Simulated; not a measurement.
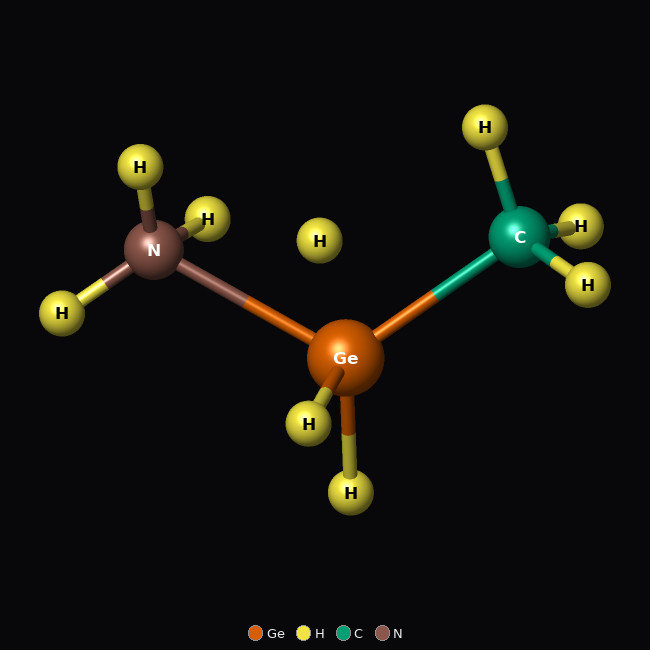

Sticks follow a distance rule. Harmonic vibrations computed with RKS PBE0-D4/def2-TZVP at a stationary point of the same level.

Q: How many imaginary frequencies does it have?

A: A first-order saddle point: one imaginary frequency, 1216i cm⁻¹.

Q: List the wavenumbers.

A: 30 modes: 1216i, 108, 127, 221, 397, 486, 519, 594, 636, 672, 759, 830, 860, 889, 909, 939, 1259, 1388, 1448, 1451, 1523, 1579, 1900, 1977, 2160, 3061, 3147, 3179, 3484, 3599 cm⁻¹.

The PBE0-D4/def2-TZVP vibrational analysis behind this (12 atoms in its input) took 1.8 min of wall time on 4 threads (processor not recorded). The program was a development build.
